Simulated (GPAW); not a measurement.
**Run report: AlBrCl, property calculation**

System: AlBrCl, multiplicity 2, SMILES [Cl][Al][Br].
Method: PBE/real-space grid, UKS, scalar-relativistic datasets (GPAW 26.7.0).

The geometry comes from this level: PBE0-D4/def2-TZVP.

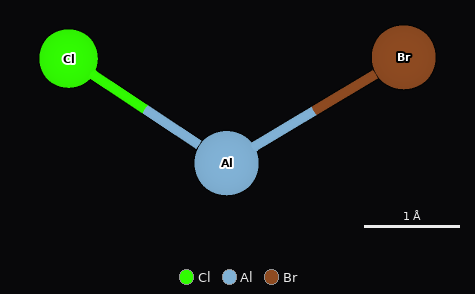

Figure 1. The structure (ball-and-stick view, seen at a tilt). Sticks mark near contacts. Bond lengths as drawn: Al–Br 2.27 Å and Al–Cl 2.10 Å.

## Input (albrcl_sp.py)
```python
import numpy as np
from ase import Atoms
from ase.units import Debye
from gpaw import GPAW

atoms = Atoms(["Cl", "Al", "Br"],
    positions=[[  0.439900,   1.761100,   0.423900],
               [ -0.648100,   0.131300,  -0.337700],
               [  0.197100,  -1.957200,  -0.099400]])
atoms.center(vacuum=4.5)
atoms.set_initial_magnetic_moments([0.333333, 0.333333, 0.333333])

dft = GPAW(mode="fd",
           symmetry="off",
           h=0.18,
           xc="PBE",
           occupations={"name": "fermi-dirac", "width": 0.0, "fixmagmom": True},
           maxiter=150,
           txt="-")
atoms.calc = dft

energy = atoms.get_potential_energy()
print(f"Energy: {energy:.5f} eV")
forces = atoms.get_forces()
print("Forces (eV/Ang)")
for symbol, f in zip(atoms.symbols, forces):
    print(f'{symbol:2} {f[0]:9.4f} {f[1]:9.4f} {f[2]:9.4f}')
dipole = atoms.get_dipole_moment() / Debye
print(f"Dipole                  {np.linalg.norm(dipole):.3f} D")
print("Moments:", atoms.get_magnetic_moments().round(3))
```

Hardware: 1 thread of Intel Xeon @ 2.70GHz, 189 GiB of memory available, shared host.

Launch command:
```bash
python albrcl_sp.py > albrcl_sp.log
```

## The program's output
```
__  _  _
 | _ |_)|_||  |
 |__||  | ||/\| - 26.7.0

units:  Angstrom and eV
cores:  1
OpenMP: False

Versions:
  Python: 3.12.14
  ASE:    3.29.0
  Numpy:  2.5.5
  Scipy:  1.18.1
  Libxc:  7.0.0

Input parameters:
  mode=FD(),
  h=0.18,
  maxiter=150,
  occupations=Occupations(name='fermi-dirac', width=0.0, fixmagmom=True),
  symmetry=Symmetry(point_group=False, time_reversal=False),
  xc=XC(name='PBE')

Diagonalizing LCAO Hamiltonian
Converting LCAO to fd mode
         .------------------------.
        /|                        |
       / |                        |
      /  |                        |
     /   |                        |
    /    |                        |
   /     |                        |
  /      |                        |
 *       |          Cl            |
 |       |                        |
 |       |      Al                |
 |       |       Br               |
 |       .------------------------.
 |      /                        /
 |     /                        /
 |    /                        /
 |   /                        /
 |  /                        /
 | /                        /
 |/                        /
 *------------------------*

Atoms  # Å, Bohr magnetons
|   | symbol |        x |        y |        z |    initial magnetic moments |
|---|--------|----------|----------|----------|-----------------------------|
| 0 |     Cl | 5.588000 | 8.218300 | 5.261600 | ( 0.0000,  0.0000,  0.3333) |
| 1 |     Al | 4.500000 | 6.588500 | 4.500000 | ( 0.0000,  0.0000,  0.3333) |
| 2 |     Br | 5.345200 | 4.500000 | 4.738300 | ( 0.0000,  0.0000,  0.3333) |

Unit cell  # Å
| periodic |         x |         y |        z |   lengths |    angles |
|----------|-----------|-----------|----------|-----------|-----------|
|       no | 10.088000 |  0.000000 | 0.000000 | 10.088000 | 90.000000 |
|       no |  0.000000 | 12.718300 | 0.000000 | 12.718300 | 90.000000 |
|       no |  0.000000 |  0.000000 | 9.761600 |  9.761600 | 90.000000 |

Number of symmetries: 1
Symmetry operations  # r_c * U_cc + t_c -> r_c
|   | kind |            matrix            |
|---|------|------------------------------|
| 0 |  E   |  1, 0, 0,  0, 1, 0,  0, 0, 1 |

BZ-sampling:
  Number of BZ points: 1
  Number of IBZ points: 1

  Monkhorst-Pack size: [1, 1, 1]
  Monkhorst-Pack shift: [0, 0, 0]

K-points  # in reciprocal-cell coordinates
|   |                                coordinates |     weight |
|---|--------------------------------------------|------------|
| 0 | (  0.00000000,   0.00000000,   0.00000000) | 1.00000000 |

Uniform wave function grid shape: (np.int64(55), np.int64(71), np.int64(55))
Spin-components: 2 (collinear spins)
Bands:           12
Projectors:      15
Spin-degeneracy: 1
Datatype:        float64

  Storage: CPU
  Wave functions: 41_236_800 bytes (41_236_800 per core)

Parallelization:
  kpt:    1
  domain: 1
  band:   1

Density:
  Valence electrons: 17.0
  Components: 2
  Grid points: [56 72 56]
  Charge: 0.0  # |e|

Potential:
  Grid points: [56 72 56]

species:
  Cl:
    name:    Chlorine
    Z:       17.0
    valence: 7
    core:    10
    charge:  0.0  # [|e|]
    file:    Cl.PBE.gz
    compensation charges:
      type: gauss
      rc: 0.25  # [Å]
      lmax: 2
    cutoffs:
      filter: 1.40  # [Å]
      core: 1.49  # [Å]
    projectors
    | kind |    occ | energy [eV] | rcut [Å] |
    |------|--------|-------------|----------|
    |   3s |  2.000 |     -20.689 |    0.794 |
    |   3p |  5.000 |      -8.594 |    0.794 |
    |    s |        |       6.523 |    0.794 |
    |    p |        |      18.617 |    0.794 |
    |    d |        |       0.000 |    0.794 |

    Using partial waves for Cl as LCAO basis

  Al:
    name:    Aluminium
    Z:       13.0
    valence: 3
    core:    10
    charge:  0.0  # [|e|]
    file:    Al.PBE.gz
    compensation charges:
      type: gauss
      rc: 0.34  # [Å]
      lmax: 2
    cutoffs:
      filter: 1.91  # [Å]
      core: 2.36  # [Å]
    projectors
    | kind |    occ | energy [eV] | rcut [Å] |
    |------|--------|-------------|----------|
    |   3s |  2.000 |      -7.753 |    1.085 |
    |   3p |  1.000 |      -2.712 |    1.085 |
    |    s |        |      19.459 |    1.085 |
    |    p |        |      24.499 |    1.085 |
    |    d |        |       0.000 |    1.085 |

    Using partial waves for Al as LCAO basis

  Br:
    name:    Bromine
    Z:       35.0
    valence: 7
    core:    28
    charge:  0.0  # [|e|]
    file:    Br.PBE.gz
    compensation charges:
      type: gauss
      rc: 0.35  # [Å]
      lmax: 2
    cutoffs:
      filter: 1.98  # [Å]
      core: 2.38  # [Å]
    projectors
    | kind |    occ | energy [eV] | rcut [Å] |
    |------|--------|-------------|----------|
    |   4s |  2.000 |     -20.121 |    1.111 |
    |   4p |  5.000 |      -7.861 |    1.111 |
    |    s |        |       7.091 |    1.111 |
    |    p |        |      19.351 |    1.111 |
    |    d |        |       0.000 |    1.111 |

    Using partial waves for Br as LCAO basis

Reference energy: -90060.620390  # eV

eigensolver:
  PPCG
  Converge bands: occupied
  niter=2

density mixing:
  MSR1-Mixer
  Pratt-step length: 0.05
  Maximum mixing coefficient: 0.75
  Old densities: 10
  SVD Regularization: 0.005
  Good broyden scale: 1.0
  Trust region scale: 1.0
  Backstep threshold: 4.0
  History deletion threshold: 6.0
  Fourier metric: weight=20.0, sigma=0.015

occupation numbers:
  Fixed magnetic moment: 1.000
  # Zero width

FastPoissonSolver using
    Stencil: 6*3+1=19 point O(h^6) finite-difference Laplacian
    FFT axes: []
    FST axes: [np.int64(0), np.int64(2), np.int64(1)]

xc functional:
  name: PBE with 2 nearest neighbor stencil
interpolation: tri-quintic # 5. degree polynomial

Initialization done in: 3.640 s

convergence criteria:
- Maximum [total energy] change in last 3 cyles: 0.0005 eV / valence electron
- Maximum integral of absolute [dens]ity change: 0.0001 electrons / valence electron
- Maximum integral of absolute [eigenst]ate change: 4e-08 eV^2 / valence electron
maximum number of iterations: 150

SCF iterations
|iter     |     time |      energy | eigst |  dens |  magmom |
|---------|----------|-------------|-------|-------|---------|
|iter:   1| 00:00:06 |   -8.729307 | +0.51 |       |  +0.9847|
|iter:   2| 00:00:09 |   -8.714171 | -0.42 | -0.81 |  +0.9855|
|iter:   3| 00:00:12 |   -8.679574 | +0.10 | -0.84 |  +0.9953|
|iter:   4| 00:00:15 |   -8.654244 | -0.51 | -1.21 |  +0.9974|
|iter:   5| 00:00:18 |   -8.666906 | -1.07 | -1.50 |  +0.9989|
|iter:   6| 00:00:21 |   -8.671896 | -1.79 | -1.86 |  +1.0000|
|iter:   7| 00:00:25 |   -8.672098c| -2.73 | -2.60 |  +1.0001|
|iter:   8| 00:00:28 |   -8.672140c| -3.43 | -2.96 |  +1.0000|
|iter:   9| 00:00:31 |   -8.672149c| -4.09 | -3.29 |  +1.0000|
|iter:  10| 00:00:35 |   -8.672151c| -4.74 | -3.92 |  +1.0000|
|iter:  11| 00:00:38 |   -8.672151c| -5.37 | -4.20c|  +1.0000|
|iter:  12| 00:00:42 |   -8.672151c| -5.92 | -4.73c|  +1.0000|
|iter:  13| 00:00:45 |   -8.672151c| -6.58 | -4.90c|  +1.0000|
|iter:  14| 00:00:48 |   -8.672151c| -7.10 | -5.30c|  +1.0000|
|iter:  15| 00:00:51 |   -8.672151c| -7.67c| -5.29c|  +1.0000|

Converged in 15 steps
SCF loop duration: 46.868 s (3.125 s/step)
Energy contributions relative to reference atoms: (reference = -90060.620390)

Energy contributions:
  Kinetic:          12.624242
  Coulomb:         -12.257837
  Zero:              0.159087
  External:          0.000000
  Xc:               -9.197644
  Entropy:           0.000000
  Spinorbit:         0.000000
  ----------------------------
  Free energy:      -8.672151
  Extrapolated:     -8.672151

dipole moment: (-0.255710, 0.019755, -0.137854)  # |e|*Ang

Total magnetic moment: (0.000000, 0.000000, 0.999999)

Local magnetic moments
|        x |        y |        z |
|----------|----------|----------|
| 0.000000 | 0.000000 | 0.049356 |  # Cl   0
| 0.000000 | 0.000000 | 0.228990 |  # Al   1
| 0.000000 | 0.000000 | 0.086804 |  # Br   2

Fermi levels: -5.602, -4.165
Eigenvalues  # (at kpt = [0.000, 0.000, 0.000])
| band index |      eig [eV] | occ [0-1] |      eig [eV] | occ [0-1] |
|------------|---------------|-----------|---------------|-----------|
|          0 |       -20.600 |     1.000 |       -20.496 |     1.000 |
|          1 |       -20.033 |     1.000 |       -19.926 |     1.000 |
|          2 |       -10.911 |     1.000 |       -10.648 |     1.000 |
|          3 |        -9.285 |     1.000 |        -9.106 |     1.000 |
|          4 |        -8.431 |     1.000 |        -8.378 |     1.000 |
|          5 |        -8.411 |     1.000 |        -8.293 |     1.000 |
|          6 |        -7.706 |     1.000 |        -7.663 |     1.000 |
|          7 |        -7.552 |     1.000 |        -7.486 |     1.000 |
|          8 |        -5.602 |     1.000 |        -4.165 |     0.000 |
|          9 |        -2.717 |     0.000 |        -1.902 |     0.000 |
|         10 |        -0.807 |     0.000 |        -0.392 |     0.000 |
|         11 |        -0.417 |     0.000 |         0.050 |     0.000 |

Gap: 1.884 eV
Transition (v -> c):
  (s=1, k=0, n=7, [0.00, 0.00, 0.00]) -> (s=0, k=0, n=8, [0.00, 0.00, 0.00])
No difference between direct/indirect transitions
vacuum-level: 0.000  # V
Energy: -8.67215 eV

Forces  # eV/Ang
|        x |        y |        z |
|----------|----------|----------|
|  0.15383 |  0.26739 |  0.12220 |  # Cl   0
| -0.22194 | -0.02753 | -0.12277 |  # Al   1
|  0.07073 | -0.22134 |  0.02207 |  # Br   2

Force computation time: 0.140  # s
Forces (eV/Ang)
Cl    0.1538    0.2674    0.1222
Al   -0.2219   -0.0275   -0.1228
Br    0.0707   -0.2213    0.0221
Dipole                  1.399 D
Moments: [0.049 0.229 0.087]
```

## Summary

```json
{"quantity": "outcome", "value": "converged"}
{"quantity": "energy relative to the program's reference atoms", "value": "−8.6722 eV"}
{"quantity": "largest force", "value": "0.332 eV/Å"}
{"quantity": "dipole moment", "value": "1.40 D"}
{"quantity": "wall time", "value": "51 s"}
{"quantity": "peak memory", "value": "0.77 GiB"}
```
